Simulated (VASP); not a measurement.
## linear Cu chain, spacing 2.521 A: a series over U

Aim: follow the moments and the gap of linear Cu chain, spacing 2.521 A as U grows.

Program: VASP 6.6.1. Level of theory: LDA, spin-polarised from a ferromagnetic start; plane waves and PAW (Cu), in the first sound run; inputs show where later runs differ. Results are calculated unless marked as measured.

**1. Set-up**

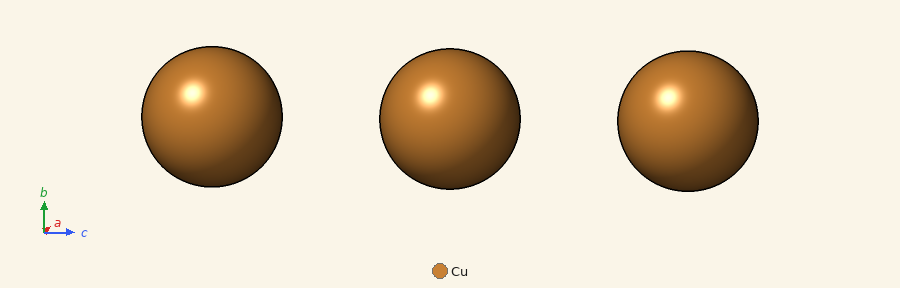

The starting structure, seen from the side, with the c axis across the page (copper orange). Some periodic images of atoms are drawn too.

The cell holds 2 atoms: 2 Cu. Its edges and angles: a = 12.000 Å, b = 12.000 Å, c = 5.042 Å, α = 90.0°, β = 90.0°, γ = 90.0°. It derives from Cu (linear Cu chain, spacing 2.521 A), repeated 1×1×2. model lattice. Vacuum lies along a and b. The structure's axis is c.

Coordinates:

```cif
data_structure
_symmetry_space_group_name_H-M 'P 1'
_symmetry_Int_Tables_number 1
_cell_length_a 12.0000
_cell_length_b 12.0000
_cell_length_c 5.0420
_cell_angle_alpha 90.000
_cell_angle_beta 90.000
_cell_angle_gamma 90.000
_cell_volume 726.05
loop_
_atom_site_label
_atom_site_type_symbol
_atom_site_fract_x
_atom_site_fract_y
_atom_site_fract_z
_atom_site_occupancy
Cu1 Cu 0.50000 0.50000 0.00000 1
Cu2 Cu 0.50000 0.50000 0.50000 1
```

**2. Series over U, start order fm, U 0**

U penalises partly filled orbitals; repeating the run over U shows how far moments and gap depend on it.

The input, INCAR:

```
SYSTEM = Cu
PREC = Normal
ENCUT = 360
EDIFF = 1E-06
NELM = 150
ISMEAR = 1
SIGMA = 0.1
LREAL = .FALSE.
ALGO = Normal
GGA = CA
NBANDS = 20
ISPIN = 2
MAGMOM = 0.6 0.6
LASPH = .TRUE.
LMAXMIX = 4
LORBIT = 11
LWAVE = .FALSE.
LCHARG = .FALSE.
NCORE = 2
AMIX = 0.2
BMIX = 1E-04
AMIX_MAG = 0.8
BMIX_MAG = 1E-04
NEDOS = 1200
```

The input, POSCAR:

```
Cu
1.0
   12.0000000000      0.0000000000      0.0000000000
    0.0000000000     12.0000000000      0.0000000000
    0.0000000000      0.0000000000      5.0420000000
Cu
2
Direct
    0.5000000000      0.5000000000      0.0000000000
    0.5000000000      0.5000000000      0.5000000000
```

The input, KPOINTS:

```
Automatic mesh
0
Gamma
1 1 8
0 0 0
```

PAW data sets: Cu (LDA family, release 64).

The run is started by

```sh
$ mpirun -np 2 vasp_std
```

The program printed:

```text
[banner, memory and clock lines left out]
running    2 mpi-ranks, on    1 nodes
 distrk:  each k-point on    2 cores,    1 groups
 distr:  one band on    2 cores,    1 groups

 POSCAR found type information on POSCAR Cu
 POSCAR found :  1 types and       2 ions
 LDA part: xc-table for (Slater(with rela. corr.)+CA(PZ))
 , standard interpolation
 POSCAR, INCAR and KPOINTS ok, starting setup
 FFT: planning ... GRIDC
 FFT: planning ... GRID_SOFT
 FFT: planning ... GRID
 WAVECAR not read
 entering main loop
       N       E                     dE             d eps       ncg     rms          rms(c)
DAV:   1     0.126448594423E+03    0.12645E+03   -0.41786E+03   400   0.512E+02
DAV:   2     0.263725996619E+01   -0.12381E+03   -0.10126E+03   408   0.177E+02
DAV:   3    -0.387290320582E+01   -0.65102E+01   -0.62897E+01   508   0.453E+01
DAV:   4    -0.408268461976E+01   -0.20978E+00   -0.20894E+00   504   0.135E+01
DAV:   5    -0.408860130212E+01   -0.59167E-02   -0.59080E-02   520   0.151E+00    0.690E+00
DAV:   6    -0.391379654251E+01    0.17480E+00   -0.37522E+00   552   0.310E+01    0.493E+00
DAV:   7    -0.383184902978E+01    0.81948E-01   -0.33487E-01   512   0.897E+00    0.262E+00
DAV:   8    -0.385354659579E+01   -0.21698E-01   -0.45484E-01   524   0.998E+00    0.215E+00
DAV:   9    -0.383386951601E+01    0.19677E-01   -0.34046E-02   520   0.279E+00    0.160E+00
DAV:  10    -0.380425985640E+01    0.29610E-01   -0.54367E-02   524   0.363E+00    0.132E+00
DAV:  11    -0.380683460408E+01   -0.25747E-02   -0.36296E-03   556   0.732E-01    0.133E+00
DAV:  12    -0.381563046399E+01   -0.87959E-02   -0.10839E-02   460   0.122E+00    0.439E-01
DAV:  13    -0.381327031945E+01    0.23601E-02   -0.17667E-02   508   0.155E+00    0.393E-01
DAV:  14    -0.381697541176E+01   -0.37051E-02   -0.41636E-03   544   0.739E-01    0.998E-01
DAV:  15    -0.381388412798E+01    0.30913E-02   -0.11211E-03   496   0.410E-01    0.588E-01
DAV:  16    -0.381427104728E+01   -0.38692E-03   -0.25446E-04   488   0.208E-01    0.593E-01
DAV:  17    -0.381359881934E+01    0.67223E-03   -0.22978E-03   468   0.562E-01    0.304E-01
DAV:  18    -0.381519423813E+01   -0.15954E-02   -0.13402E-03   508   0.399E-01    0.304E-01
DAV:  19    -0.381600157107E+01   -0.80733E-03   -0.12855E-03   452   0.412E-01    0.166E-01
DAV:  20    -0.381577012040E+01    0.23145E-03   -0.11802E-04   476   0.122E-01    0.205E-01
DAV:  21    -0.381565996773E+01    0.11015E-03   -0.11841E-05   464   0.452E-02    0.208E-01
DAV:  22    -0.381558600424E+01    0.73963E-04   -0.92123E-06   516   0.335E-02    0.230E-01
DAV:  23    -0.381547507847E+01    0.11093E-03   -0.54140E-06   428   0.288E-02    0.273E-01
DAV:  24    -0.381545962017E+01    0.15458E-04   -0.13356E-07   320   0.274E-03    0.274E-01
DAV:  25    -0.381549501790E+01   -0.35398E-04   -0.90429E-07   324   0.135E-02    0.259E-01
DAV:  26    -0.381552217297E+01   -0.27155E-04   -0.33107E-07   320   0.587E-03    0.251E-01
DAV:  27    -0.381558560978E+01   -0.63437E-04   -0.27663E-06   376   0.217E-02    0.227E-01
DAV:  28    -0.381573670145E+01   -0.15109E-03   -0.10112E-05   492   0.409E-02    0.169E-01
DAV:  29    -0.381584377055E+01   -0.10707E-03   -0.44451E-06   456   0.277E-02    0.127E-01
DAV:  30    -0.381591213696E+01   -0.68366E-04   -0.23642E-06   416   0.200E-02    0.962E-02
DAV:  31    -0.381594852328E+01   -0.36386E-04   -0.88088E-07   368   0.116E-02    0.765E-02
DAV:  32    -0.381597147285E+01   -0.22950E-04   -0.85325E-07   308   0.963E-03    0.596E-02
DAV:  33    -0.381598854811E+01   -0.17075E-04   -0.10172E-06   368   0.960E-03    0.426E-02
DAV:  34    -0.381599775101E+01   -0.92029E-05   -0.45055E-07   304   0.797E-03    0.312E-02
DAV:  35    -0.381600441586E+01   -0.66648E-05   -0.13115E-06   364   0.124E-02    0.143E-02
DAV:  36    -0.381600588625E+01   -0.14704E-05   -0.35121E-07   308   0.704E-03    0.827E-03
DAV:  37    -0.381600585722E+01    0.29032E-07   -0.50205E-07   296   0.871E-03
   1 F= -.38160059E+01 E0= -.38156191E+01  d E =-.116021E-02  mag=    -0.2219
```

It took 38 s on 2 MPI ranks of AMD EPYC 7R13 (Zen 3), shared host; peak memory 0.35 GiB; 74 s of CPU time.

The logs omit lines about the potential files and the build; timing stands in the text.

OUTCAR, selected parts (step 2):

```text
ion  position               nearest neighbor table
   1  0.500  0.500  0.000-   2 2.52   2 2.52
   2  0.500  0.500  0.500-   1 2.52   1 2.52

  LATTYP: Found a simple tetragonal cell.
 ALAT       =    12.0000000000
 C/A-ratio  =     0.4201666667

 Subroutine GETGRP returns: Found 16 space group operations
 (whereof 16 operations were pure point group operations)

The static configuration has the point symmetry D_4h.

 Found      5 irreducible k-points:

   k-points           NKPTS =      5   k-points in BZ     NKDIM =      5   number of bands    NBANDS=     20

   dimension x,y,z NGX =    56 NGY =   56 NGZ =   24
   dimension x,y,z NGXF=   112 NGYF=  112 NGZF=   48

   ENCUT  =  360.0 eV  26.46 Ry    5.14 a.u.  18.56 18.56  7.80*2*pi/ulx,y,z

   NELECT =      22.0000    total number of electrons

 k-points in reciprocal lattice and weights: Automatic mesh
   0.00000000  0.00000000  0.00000000       0.125
   0.00000000  0.00000000  0.12500000       0.250
   0.00000000  0.00000000  0.25000000       0.250
   0.00000000  0.00000000  0.37500000       0.250
   0.00000000  0.00000000  0.50000000       0.125

 average (electrostatic) potential at core
       1 -74.9426       2 -74.9426

 E-fermi :  -5.1716

 spin component 1
 k-point     1 :       0.0000    0.0000    0.0000
  band No.  band energies     occupation
    ...
      7      -5.4724      1.00009
      8      -5.4722      1.00009
      9      -5.2449      0.97082
     10      -5.1876      0.63335
     11      -5.1876      0.63335
     12      -1.8574      0.00000
     13      -1.8574      0.00000
     14      -1.3974      0.00000
     15       0.1237      0.00000
     16       0.3110      0.00000
    ...

 k-point     2 :       0.0000    0.0000    0.1250
  band No.  band energies     occupation
    ...
      7      -5.4810      1.00005
      8      -5.4808      1.00006
      9      -5.2861      1.03436
     10      -5.2453      0.97185
     11      -5.2453      0.97185
     12      -2.2818      0.00000
     13      -1.7343      0.00000
     14      -1.7343      0.00000
     15       0.2144      0.00000
     16       0.9869      0.00000
    ...

 k-point     3 :       0.0000    0.0000    0.2500
  band No.  band energies     occupation
    ...
      7      -5.5055      1.00001
      8      -5.5054      1.00001
      9      -5.4146      1.00158
     10      -5.3965      1.00331
     11      -5.3965      1.00331
     12      -3.5053     -0.00000
     13      -1.3819      0.00000
     14      -1.3819      0.00000
     15       0.4865      0.00000
     16       1.2620      0.00000
    ...

 k-point     4 :       0.0000    0.0000    0.3750
  band No.  band energies     occupation
    ...
      7      -5.5964      1.00000
      8      -5.5964      1.00000
      9      -5.5425      1.00000
     10      -5.5423      1.00000
     11      -5.4777      1.00007
     12      -4.5259     -0.00000
     13      -0.8327      0.00000
     14      -0.8327      0.00000
     15       0.7675      0.00000
     16       0.7675      0.00000
    ...

 k-point     5 :       0.0000    0.0000    0.5000
  band No.  band energies     occupation
    ...
      6      -5.8041      1.00000
      7      -5.5862      1.00000
      8      -5.5862      1.00000
      9      -5.5860      1.00000
     10      -5.5860      1.00000
     11      -5.1655      0.44805
     12      -5.1655      0.44805
     13      -0.1114      0.00000
     14      -0.1114      0.00000
     15      -0.1114      0.00000
    ...

 spin component 2
 k-point     1 :       0.0000    0.0000    0.0000
  band No.  band energies     occupation
    ...
      7      -5.5279      1.00000
      8      -5.5277      1.00000
      9      -5.3185      1.02902
     10      -5.2850      1.03401
     11      -5.2850      1.03401
     12      -1.8865      0.00000
     13      -1.8865      0.00000
     14      -1.4341      0.00000
     15       0.1202      0.00000
     16       0.2666      0.00000
    ...

  Total        0.0732310      0.0732310     -5.6249226      0.0000000     -0.0000000      0.0000000
  in kB        0.1615996      0.1615996    -12.4125726      0.0000000     -0.0000000      0.0000000
  external PRESSURE =      -4.0297911 kB  Pullay stress =       0.0000000 kB

  energy-cutoff  :      360.00
  volume of cell :      726.05
      direct lattice vectors                 reciprocal lattice vectors
    12.000000000  0.000000000  0.000000000     0.083333333  0.000000000  0.000000000
     0.000000000 12.000000000  0.000000000     0.000000000  0.083333333  0.000000000
     0.000000000  0.000000000  5.042000000     0.000000000  0.000000000  0.198333994

 POSITION                                       TOTAL-FORCE (eV/Angst)
 -----------------------------------------------------------------------------------
      6.00000      6.00000      0.00000         0.000000      0.000000      0.000000
      6.00000      6.00000      2.52100         0.000000      0.000000     -0.000000
 -----------------------------------------------------------------------------------
    total drift:                                0.000000      0.000000      0.000000

  FREE ENERGIE OF THE ION-ELECTRON SYSTEM (eV)
  ---------------------------------------------------
  free  energy   TOTEN  =        -3.8160058572 eV

  energy  without entropy=       -3.8148456449  energy(sigma->0) =       -3.81561912

 total charge
# of ion       s       p       d       tot
------------------------------------------
    1        0.430   0.055   9.318   9.803
    2        0.430   0.055   9.318   9.803
--------------------------------------------------
tot          0.860   0.110  18.636  19.606

 magnetization (x)
# of ion       s       p       d       tot
------------------------------------------
    1       -0.014  -0.001  -0.073  -0.089
    2       -0.014  -0.001  -0.073  -0.089
--------------------------------------------------
tot         -0.029  -0.002  -0.146  -0.178

[... 4 further parts left out ...]
```

Numbers from this step:

```
electronic cycles                                 : 37
electrons                                         : 22
free energy (TOTEN)                               : -3.816 eV
energy at zero smearing                           : -3.816 eV
Fermi energy                                      : -5.172 eV
moment of the cell, from the last line of the log : -0.22 μB
metallic                                          : yes
```

Spin moment in the PAW sphere by atom:

```csv
atom,spin moment in the PAW sphere (μB)
Cu1,-0.0890
Cu2,-0.0890
```

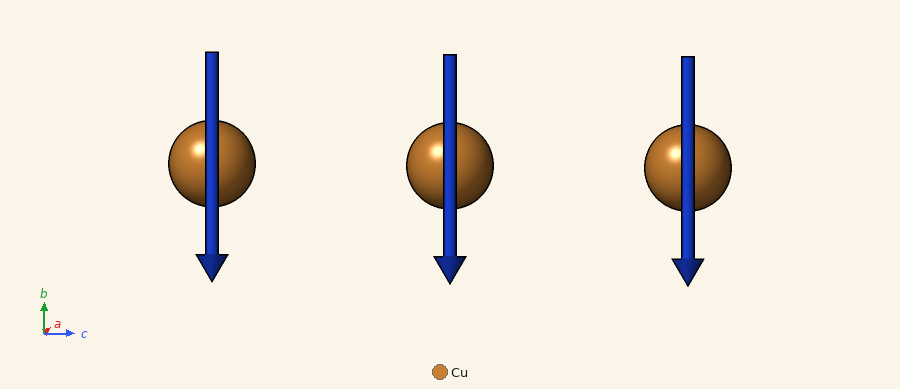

Spin moment in the PAW sphere as arrows, the longest 0.089 μB. Up and down stand for the sign. Arrows give size and sign along the axis of quantisation, drawn up and down the page. Some periodic images of atoms are drawn too.

Energy at zero smearing: -3.81562 eV.

**3. Series over U, start order AFM, U 0**

This step: LDA, spin-polarised from an antiferromagnetic start; plane waves and PAW (Cu) (VASP 6.6.1).

Changes to INCAR since step 2:

```diff
@@ -12,3 +12,3 @@
 ISPIN = 2
-MAGMOM = 0.6 0.6
+MAGMOM = 0.6 -0.6
 LASPH = .TRUE.
```

POSCAR is that of step 2.

KPOINTS is that of step 2.

The run is started by

```sh
$ mpirun -np 2 vasp_std
```

The program printed:

```text
[... set-up lines as in an earlier step ...]
 entering main loop
       N       E                     dE             d eps       ncg     rms          rms(c)
DAV:   1     0.126469855254E+03    0.12647E+03   -0.43086E+03   400   0.526E+02
DAV:   2     0.263021588518E+01   -0.12384E+03   -0.10156E+03   408   0.178E+02
DAV:   3    -0.376922355900E+01   -0.63994E+01   -0.62534E+01   516   0.457E+01
DAV:   4    -0.398418134352E+01   -0.21496E+00   -0.21397E+00   488   0.135E+01
DAV:   5    -0.399024939442E+01   -0.60681E-02   -0.60365E-02   520   0.153E+00    0.701E+00
DAV:   6    -0.387193017828E+01    0.11832E+00   -0.25755E+00   492   0.256E+01    0.267E+00
DAV:   7    -0.381656322976E+01    0.55367E-01   -0.24413E-01   524   0.831E+00    0.100E+00
DAV:   8    -0.382762833367E+01   -0.11065E-01   -0.67771E-02   536   0.413E+00    0.158E+00
DAV:   9    -0.381875707647E+01    0.88713E-02   -0.71892E-02   496   0.431E+00    0.672E-01
DAV:  10    -0.381608470761E+01    0.26724E-02   -0.72493E-03   468   0.881E-01    0.516E-01
DAV:  11    -0.381511296604E+01    0.97174E-03   -0.10274E-02   536   0.158E+00    0.349E-01
DAV:  12    -0.381491845309E+01    0.19451E-03   -0.35178E-04   552   0.289E-01    0.208E-01
DAV:  13    -0.381471210941E+01    0.20634E-03   -0.22234E-04   532   0.204E-01    0.752E-02
DAV:  14    -0.381478814372E+01   -0.76034E-04   -0.30467E-05   520   0.562E-02    0.352E-02
DAV:  15    -0.381481008246E+01   -0.21939E-04   -0.39591E-05   456   0.797E-02    0.184E-02
DAV:  16    -0.381481406899E+01   -0.39865E-05   -0.19244E-06   392   0.214E-02    0.661E-03
DAV:  17    -0.381481402940E+01    0.39596E-07   -0.74718E-07   340   0.108E-02
   1 F= -.38148140E+01 E0= -.38142824E+01  d E =-.159504E-02  mag=     0.0000
```

Elapsed: 19 s, on 2 MPI ranks; peak memory 0.33 GiB; 37 s of CPU time.

OUTCAR, selected parts (step 3):

```text
The static configuration has the point symmetry D_4h.

 Found      5 irreducible k-points:

   NELECT =      22.0000    total number of electrons

 E-fermi :  -5.1664

 spin component 1
 k-point     1 :       0.0000    0.0000    0.0000
  band No.  band energies     occupation
    ...
      7      -5.4747      1.00006
      8      -5.4745      1.00006
      9      -5.2532      1.00548
     10      -5.2056      0.80514
     11      -5.2056      0.80514
     12      -1.8684      0.00000
     13      -1.8684      0.00000
     14      -1.4057      0.00000
     15       0.1220      0.00000
     16       0.3000      0.00000
    ...

 k-point     2 :       0.0000    0.0000    0.1250
  band No.  band energies     occupation
    ...
      7      -5.4833      1.00004
      8      -5.4831      1.00004
      9      -5.2941      1.03506
     10      -5.2631      1.02140
     11      -5.2631      1.02140
     12      -2.2909      0.00000
     13      -1.7453      0.00000
     14      -1.7453      0.00000
     15       0.2127      0.00000
     16       0.9852      0.00000
    ...

 k-point     3 :       0.0000    0.0000    0.2500
  band No.  band energies     occupation
    ...
      7      -5.5079      1.00001
      8      -5.5078      1.00001
      9      -5.4216      1.00091
     10      -5.4141      1.00128
     11      -5.4141      1.00128
     12      -3.5155     -0.00000
     13      -1.3930      0.00000
     14      -1.3930      0.00000
     15       0.4848      0.00000
     16       1.2604      0.00000
    ...

 k-point     4 :       0.0000    0.0000    0.3750
  band No.  band energies     occupation
    ...
      7      -5.6138      1.00000
      8      -5.6138      1.00000
      9      -5.5449      1.00000
     10      -5.5448      1.00000
     11      -5.4912      1.00002
     12      -4.5382     -0.00000
     13      -0.8438      0.00000
     14      -0.8438      0.00000
     15       0.7565      0.00000
     16       0.7565      0.00000
    ...

  Total       -0.0464808     -0.0464808     -5.7199688      0.0000000      0.0000000      0.0000000
  in kB       -0.1025697     -0.1025697    -12.6223120      0.0000000      0.0000000      0.0000000
  external PRESSURE =      -4.2758171 kB  Pullay stress =       0.0000000 kB

  FREE ENERGIE OF THE ION-ELECTRON SYSTEM (eV)
  ---------------------------------------------------
  free  energy   TOTEN  =        -3.8148140294 eV

  energy  without entropy=       -3.8132189926  energy(sigma->0) =       -3.81428235

 total charge
# of ion       s       p       d       tot
------------------------------------------
    1        0.428   0.055   9.322   9.805
    2        0.428   0.055   9.322   9.805
--------------------------------------------------
tot          0.855   0.110  18.644  19.609

 magnetization (x)
# of ion       s       p       d       tot
------------------------------------------
    1        0.000   0.000  -0.000   0.000
    2       -0.000  -0.000   0.000  -0.000
--------------------------------------------------
tot          0.000   0.000   0.000   0.000

[... 9 parts as in an earlier step ...]

[... 3 further parts left out ...]
```

Numbers from this step:

```yaml
electronic_cycles: 17
free_energy_toten: -3.815 eV
energy_at_zero_smearing: -3.814 eV
fermi_energy: -5.166 eV
dos_at_the_fermi_level: 9.757 states/eV/cell
```

The spin moment in the PAW sphere vanishes on all atoms.

The density of states has structure finer than the step of the table below, so its rows give means over 1 eV, whole bins alone (the curve runs from -3.49 to 7.95 eV). Peaks (eV: height): total -0.5: 42.1, -0.1: 17.0, 6.7: 16.3, 6.9: 15.8; Cu s -2.4: 1.16, 0.0: 1.17, 0.6: 1.29, 1.6: 1.05; Cu p 3.4: 1.21, 3.8: 1.96, 4.3: 1.08, 6.9: 1.23; Cu d -1.0: 13.6, -0.5: 37.8, -0.1: 14.9.

Means over bins of 0.040 eV. Table of density of states by energy, zero at the Fermi level; means over each step; values in states/eV/cell:

```csv
energy (eV),total,Cu s,Cu p,Cu d
-2,1.72,0.378,0.0326,0.751
-1,8.49,0.208,0.0472,7.24
0,12.4,0.326,0.0407,10.9
1,0.563,0.170,0.0511,0.00648
2,0.555,0.136,0.0895,0.00393
3,2.08,0.0829,0.353,0.0179
4,2.62,0,0.404,0.0639
5,2.05,0.0925,0.142,0.0697
6,3.52,0.0966,0.173,0.0773
7,6.71,0.0956,0.264,0.0894
```

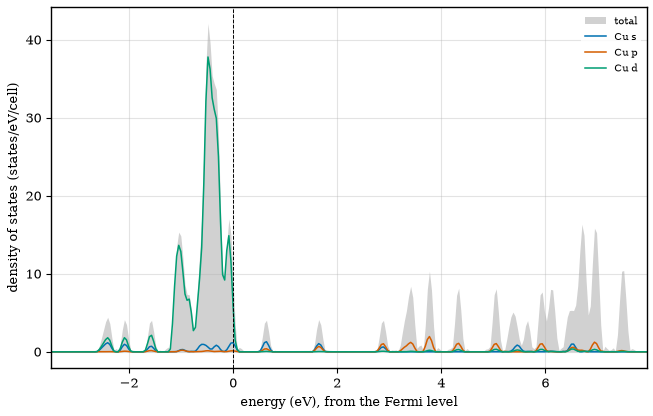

Density of states against energy.

Energy at zero smearing: -3.81428 eV.

(Part 1 of 3 ends here.)

[Lines on the potential files, build, host, timing and source positions are cut from VASP's logs without a mark.]

[Logs are printed without paths, hosts, clocks, repeated set-up lines and the standing remarks that a program may print on its own settings, such as how far it seeks lower states.]

[Hosts, paths, dates, database ids (printed as entryN), source tags and the programs' standing remarks are cut or masked in the printed files.]

[Runs that stopped without an error message from VASP are left out.]

[In band tables of VASP the shares of atoms and orbitals are scaled to a sum of 1 inside the atoms' spheres.]
